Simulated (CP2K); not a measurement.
# PM6 run of C3H6AlF (SMILES C=[C](C)[AlH][F])

What is the vertical ionisation energy of C3H6AlF at PM6? 

The results are computed with CP2K 2026.2.

3 further runs of the same task are left out: 1 that didn't finish, 2 set aside as unsound or not needed.

## 1. The molecule

The species is C3H6AlF (11 atoms), meant as a singlet with charge 0. SMILES: `C=[C](C)[AlH][F]`. The shape comes from GFN2-xTB, which is rough for such elements, and wasn't checked as a minimum. This is one conformer, not always the lowest.

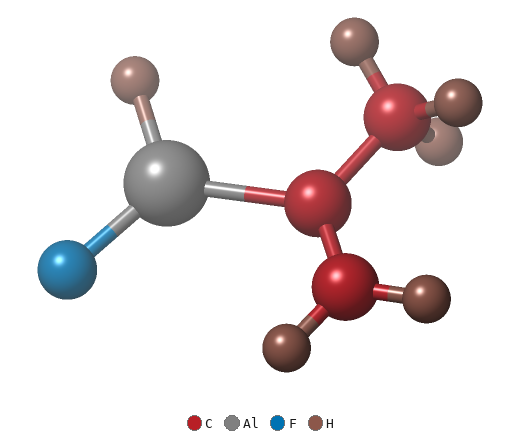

Viewed from a chosen angle; carbon red, aluminium grey, fluorine blue, hydrogen brown.

## 2. Energy and gradient at PM6

Contents of mol.inp:

```
&GLOBAL
    PROJECT mol
    RUN_TYPE ENERGY_FORCE
    PRINT_LEVEL MEDIUM
&END GLOBAL
&FORCE_EVAL
    METHOD QS
    &DFT
        CHARGE 0
        MULTIPLICITY 1
        &QS
            METHOD PM6
            EPS_DEFAULT 1.0E-10
            &SE
                &COULOMB
                    CUTOFF [angstrom] 50
                    RC_RANGE [angstrom] 0
                &END COULOMB
                &EXCHANGE
                    CUTOFF [angstrom] 50
                    RC_RANGE [angstrom] 0
                &END EXCHANGE
            &END SE
        &END QS
        &POISSON
            PERIODIC NONE
            POISSON_SOLVER ANALYTIC
        &END POISSON
        ! SCF settings
        &SCF
            SCF_GUESS ATOMIC
            EPS_SCF 1.0E-07
            MAX_SCF 100
            ADDED_MOS 4
            &DIAGONALIZATION
                ALGORITHM STANDARD
            &END DIAGONALIZATION
            &MIXING
                METHOD DIRECT_P_MIXING
                ALPHA 0.4
            &END MIXING
        &END SCF
        &PRINT
            &MOMENTS
                PERIODIC F
                REFERENCE COM
                MAX_MOMENT 1
            &END MOMENTS
            &MO ON
                ENERGIES T
                OCCUPATION_NUMBERS T
                NDIGITS 6
                &EACH
                    QS_SCF 0
                &END EACH
                ADD_LAST NUMERIC
            &END MO
            &HIRSHFELD OFF
            &END HIRSHFELD
        &END PRINT
    &END DFT
    &SUBSYS
        &CELL
            ABC [angstrom] 11.7 12.4 12.3
            PERIODIC NONE
        &END CELL
        &COORD
            C     -0.037080     1.565450     0.191290
            C      0.006160     0.238360     0.074780
            C      0.818420    -0.628840     0.997290
            Al    -0.954150    -0.696590    -1.385280
            F     -1.967620     0.027410    -2.464330
            H      0.503320     2.113530     0.952950
            H     -0.637530     2.161700    -0.483390
            H      0.225060    -0.890960     1.873600
            H      1.086430    -1.558320     0.491550
            H      1.724900    -0.127730     1.333830
            H     -0.767920    -2.204020    -1.582280
        &END COORD
        &TOPOLOGY
            &CENTER_COORDINATES
            &END CENTER_COORDINATES
        &END TOPOLOGY
    &END SUBSYS
    ! extra output
    &PRINT
        &FORCES ON
        &END FORCES
    &END PRINT
&END FORCE_EVAL
```

Started as:

```sh
OMP_NUM_THREADS=1 cp2k.psmp -i mol.inp > mol.out 2>&1
```

The program printed:

```text
CP2K| version string:                                       CP2K version 2026.2
[...]
 GLOBAL| Method name                                                        CP2K
[...]
 GLOBAL| Run type                                                   ENERGY_FORCE
[...]
                             - Atoms:                                         11
[...]
                             - Spherical basis functions:                     31
[...]
 Number of electrons:                                                         28
[...]
     1 P_Mix/Diag. 0.40E+00    0.0     0.70845743       -28.6149422260 -2.86E+01
[...]
    17 DIIS/Diag.  0.40E-07    0.0     0.00000006       -35.7254183538 -2.77E-13
  *** SCF run converged in    17 steps ***
  Core-core repulsion energy [eV]:                           1754.96969752596760
  Core Hamiltonian energy [eV]:                             -1605.96772452031814
  Two-electron integral energy [eV]:                        -2242.28009053577080
  Electronic energy [eV]:                                   -2727.10776978820331
  Total energy [eV]:                                         -972.13807226223605
  Atomic reference energy [eV]:                               969.35986907651397
  Heat of formation [kcal/mol]:                               -64.06689252708482
[...]
 SE_DIPOLE| Moment [Debye]         -1.29198268       1.06429113      -1.45031339
 SE_DIPOLE| Derivative [a.u.]       0.00000000       0.00000000       0.00000000
 ENERGY| Total FORCE_EVAL ( QS ) energy [hartree]            -35.725418353833930
 FORCES| Atomic forces [hartree/bohr]
 FORCES|   Atom     x               y               z               |f|
 FORCES|      1 -6.93908535E-03 -1.34120681E-02 -9.28748333E-03   1.77282775E-02
 FORCES|      2 -3.26361766E-03 -2.11009229E-03 -8.47216204E-03   9.32100957E-03
 FORCES|      3 -1.62333239E-02  1.91580522E-03 -1.97721389E-02   2.56540171E-02
 FORCES|      4  1.24093190E-02  2.24745449E-02  2.32710148E-02   3.46502019E-02
 FORCES|      5  4.70121341E-03  2.73504072E-03  6.80429299E-03   8.71092752E-03
 FORCES|      6 -1.95130042E-03  3.91792730E-04 -2.13108030E-03   2.91591806E-03
 FORCES|      7  1.79335323E-03  6.46289212E-03  2.74404288E-03   7.24671385E-03
 FORCES|      8 -1.24802514E-03 -1.04227251E-03  4.91349330E-03   5.17554974E-03
 FORCES|      9  6.62461836E-03 -4.93983353E-03  3.29964824E-03   8.89804485E-03
 FORCES|     10  2.96847615E-03  9.71812742E-04  9.52744208E-04   3.26557685E-03
 FORCES|     11  1.13837235E-03 -1.34476220E-02 -2.32237174E-03   1.36940804E-02
 FORCES| Sum     1.62196645E-16 -3.12250226E-16 -6.17561557E-16
 FORCES| Total atomic force                                       7.10767355E-16
[...]
```

Run time: 0.46 s. Hardware: 1 thread of Arm Neoverse N1, shared host; peak memory 0.14 GiB.

## 3. The doublet cation

Contents of qs.inp:

```
&force_eval
  method Quickstep
  &dft
    charge 1
    multiplicity 2
    lsd T
    ! Quickstep
    &qs
      method PM6
      eps_default 1.0E-10
      &se
        &coulomb
          cutoff [angstrom] 50
          rc_range [angstrom] 0
        &end coulomb
        &exchange
          cutoff [angstrom] 50
          rc_range [angstrom] 0
        &end exchange
      &end se
    &end qs
    ! cluster boundary conditions
    &poisson
      periodic NONE
      poisson_solver ANALYTIC
    &end poisson
    ! self-consistent field
    &scf
      scf_guess ATOMIC
      eps_scf 1.0E-07
      max_scf 40
      &ot
        minimizer CG
        preconditioner FULL_ALL
      &end ot
      &outer_scf
        eps_scf 1.0E-07
        max_scf 10
      &end outer_scf
    &end scf
    ! extra output
    &print
      &moments
        periodic F
        reference COM
        max_moment 1
      &end moments
      &mo_cubes
        nlumo 5
        nhomo -1
        write_cube F
      &end mo_cubes
      &hirshfeld OFF
      &end hirshfeld
    &end print
  &end dft
  ! atoms, cell and kinds
  &subsys
    &cell
      abc 11.7 12.4 12.3
      periodic NONE
    &end cell
    &coord
      C     -0.037080     1.565450     0.191290
      C      0.006160     0.238360     0.074780
      C      0.818420    -0.628840     0.997290
      Al    -0.954150    -0.696590    -1.385280
      F     -1.967620     0.027410    -2.464330
      H      0.503320     2.113530     0.952950
      H     -0.637530     2.161700    -0.483390
      H      0.225060    -0.890960     1.873600
      H      1.086430    -1.558320     0.491550
      H      1.724900    -0.127730     1.333830
      H     -0.767920    -2.204020    -1.582280
    &end coord
    &topology
      &center_coordinates
      &end center_coordinates
    &end topology
  &end subsys
  &print
    &forces ON
    &end forces
  &end print
&end force_eval
&global
  project qs
  run_type ENERGY_FORCE
  print_level MEDIUM
&end global
```

Started as:

```sh
OMP_NUM_THREADS=1 cp2k.psmp -i qs.inp -o qs.out
```

The program printed, shortened:

```text
CP2K| version string:                                       CP2K version 2026.2
[...]
 GLOBAL| Method name                                                        CP2K
[...]
 GLOBAL| Run type                                                   ENERGY_FORCE
[...]
                             - Atoms:                                         11
[...]
                             - Spherical basis functions:                     31
[...]
 Number of electrons:                                                         14
[...]
     1 OT CG       0.15E+00    0.0     0.15780789       -29.1952159893 -2.92E+01
[...]
    13 OT CG       0.90E+00    0.0     0.00000006       -35.3780411788 -1.22E-11
  *** SCF run converged in    13 steps ***
  Core-core repulsion energy [eV]:                           1754.96969752596760
  Core Hamiltonian energy [eV]:                             -1575.29430632657750
  Two-electron integral energy [eV]:                        -2284.72169961502186
  Electronic energy [eV]:                                   -2717.65515613408843
  Total energy [eV]:                                         -962.68545860812083
  Atomic reference energy [eV]:                               969.35986907651397
  Heat of formation [kcal/mol]:                               153.91557405080940
[...]
 SE_DIPOLE| Moment [Debye]         -3.81771935      -1.51790845      -5.33445859
 SE_DIPOLE| Derivative [a.u.]       0.00000000       0.00000000       0.00000000
 *** WARNING in qs_scf_post_se.F:140 :: Printing of MO cube files not ***
 *** implemented for Semi-Empirical method.                           ***
 ENERGY| Total FORCE_EVAL ( QS ) energy [hartree]            -35.378041178754785
[...]
```

Run time: 2.1 s. Hardware: 1 thread of Arm Neoverse N1, shared host; peak memory 0.14 GiB.

## 4. What came out

At PM6:

| quantity | value |
| --- | --- |
| singlet C3H6AlF: total energy | -35.72542 Eh |
| singlet C3H6AlF: dipole moment | 2.21 D |
| singlet C3H6AlF: HOMO energy | -10.00 eV |
| singlet C3H6AlF: LUMO energy | 0.64 eV |
| singlet C3H6AlF: HOMO–LUMO gap | 10.64 eV |
| singlet C3H6AlF: heat of formation at this unrelaxed shape | -64.1 kcal/mol |
| singlet C3H6AlF: largest force on an atom | 1.782 eV/Å |
| doublet cation: total energy | -35.37804 Eh |
| doublet cation: heat of formation at this unrelaxed shape | 153.9 kcal/mol |
| doublet cation: largest force on an atom | 5.617 eV/Å |
| vertical ionisation energy (to the doublet cation) | 9.453 eV |

What this shows: The vertical ionisation energy comes to 9.45 eV (912 kJ/mol). The largest force (singlet C3H6AlF) is 1.78 eV/Å: the shape isn't a stationary point for this species at this level.
